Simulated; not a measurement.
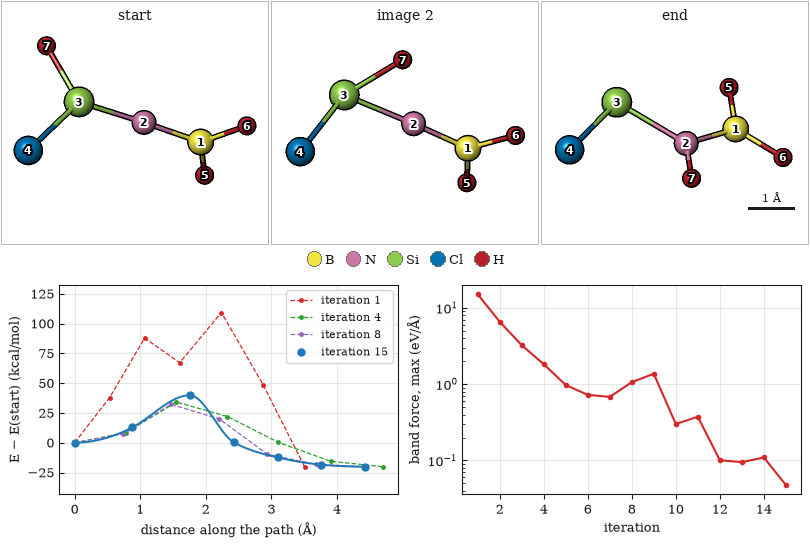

NEB run on BSiNH3Cl. Images are numbered from 0 (start) to 6 (end). The plot follows the band through its iterations. The picture is a ball-and-stick view, seen at a tilt.

Computed with RKS B3LYP-D4/def2-SVP.

The input:
```yaml
crystal:
  periodic: [false, false, false]
  atoms:
    - { symbol: B, position_ang: [-0.756428, 1.358269, 0.260718] }
    - { symbol: "N", position_ang: [-0.095445, 0.154707, 0.119427] }
    - { symbol: Si, position_ang: [0.661193, -1.213137, -0.093507] }
    - { symbol: Cl, position_ang: [1.243285, -1.933745, -1.918216] }
    - { symbol: H, position_ang: [-1.968493, 1.400026, 0.209024] }
    - { symbol: H, position_ang: [-0.130342, 2.381361, 0.447394] }
    - { symbol: H, position_ang: [1.046229, -2.147481, 0.97514] }
basis:
  gaussian: { orbitals: def2-SVP }
hamiltonian:
  xc: b3lyp
  dispersion: d4
neb:
  order_check: false
  images: 5
  f_tol: 0.05
  max_iterations: 60
  final_atoms:
    - { symbol: B, position_ang: [-0.54072442, 1.04703287, 0.45872365] }
    - { symbol: "N", position_ang: [0.21813488, -0.0882335, 0.08164895] }
    - { symbol: Si, position_ang: [-0.32820112, -1.17192192, -1.19591779] }
    - { symbol: Cl, position_ang: [1.28828624, -2.55121729, -1.13006643] }
    - { symbol: H, position_ang: [-1.57857449, 1.25879057, -0.12263373] }
    - { symbol: H, position_ang: [-0.15427637, 1.77663782, 1.33747893] }
    - { symbol: H, position_ang: [1.09535428, -0.27108855, 0.57074643] }
  initial_path:
    images:
      - { positions_ang: [[-0.756428, 1.358269, 0.260718], [-0.095445, 0.154707, 0.119427], [0.661193, -1.213137, -0.093507], [1.243285, -1.933745, -1.918216], [-1.968493, 1.400026, 0.209024], [-0.130342, 2.381361, 0.447394], [1.046229, -2.147481, 0.97514]] }
      - { positions_ang: [[-0.72255578, 1.28927612, 0.29158189], [-0.08413797, 0.08293381, 0.10340407], [0.6069903, -1.31941989, -0.13745274], [1.26021943, -1.98693844, -1.93574046], [-1.91290104, 1.3649202, 0.18554548], [-0.08900082, 2.26270472, 0.56320555], [0.94138487, -1.69347651, 0.92943621]] }
      - { positions_ang: [[-0.68868356, 1.22028324, 0.32244578], [-0.07283094, 0.01116062, 0.08738114], [0.55278761, -1.42570279, -0.18139849], [1.27715387, -2.04013189, -1.95326492], [-1.85730908, 1.32981439, 0.16206697], [-0.04765965, 2.14404845, 0.6790171], [0.83654075, -1.23947202, 0.88373242]] }
      - { positions_ang: [[-0.65481133, 1.15129036, 0.35330968], [-0.06152391, -0.06061257, 0.07135821], [0.49858491, -1.53198568, -0.22534423], [1.2940883, -2.09332533, -1.97078938], [-1.80171712, 1.29470859, 0.13858845], [-0.00631847, 2.02539217, 0.79482865], [0.73169662, -0.78546753, 0.83802863]] }
      - { positions_ang: [[-0.61678236, 1.11653786, 0.38844767], [0.03169569, -0.06981955, 0.07478846], [0.22298957, -1.41196443, -0.54886875], [1.29215428, -2.24595599, -1.69054839], [-1.72733624, 1.28273592, 0.05151439], [-0.05563777, 1.94247405, 0.97571207], [0.85291584, -0.61400787, 0.74893456]] }
      - { positions_ang: [[-0.57875339, 1.08178537, 0.42358566], [0.12491528, -0.07902652, 0.0782187], [-0.05260578, -1.29194318, -0.87239327], [1.29022026, -2.39858664, -1.41030741], [-1.65295537, 1.27076325, -0.03555967], [-0.10495707, 1.85955594, 1.1565955], [0.97413506, -0.44254821, 0.65984049]] }
      - { positions_ang: [[-0.54072442, 1.04703287, 0.45872365], [0.21813488, -0.0882335, 0.08164895], [-0.32820112, -1.17192192, -1.19591779], [1.28828624, -2.55121729, -1.13006643], [-1.57857449, 1.25879057, -0.12263373], [-0.15427637, 1.77663782, 1.33747893], [1.09535428, -0.27108855, 0.57074643]] }
```

Launched with:
```bash
dft run input.yaml --threads 1 --pin off --max-ram 2048MiB --backend cpu --events-out ev --progress --plain --runs-dir out
```

Q: Did the band converge, and can the barrier be trusted?

A: The result is final at these settings. The band converged in 15 iterations. The largest component of the band force went from 15 to 0.048 eV/Å. The climbing image converged on the top of the path. Its vibrational analysis gives one imaginary mode (1139i cm⁻¹), as a transition state must have. The first iteration put the highest image at 109.3 kcal/mol. Forward barrier 39.9 kcal/mol, backward barrier 60.0 kcal/mol, with image 2 at the top; the reaction energy is −20.1 kcal/mol.

Wall time of the runs: B3LYP-D4/def2-SVP vibrational analysis, 62 s; B3LYP-D4/def2-SVP path search (7 atoms), 2.9 min. They ran on one thread (processor not recorded). The times give a sense of scale, and aren't a controlled comparison. The program was a development build.
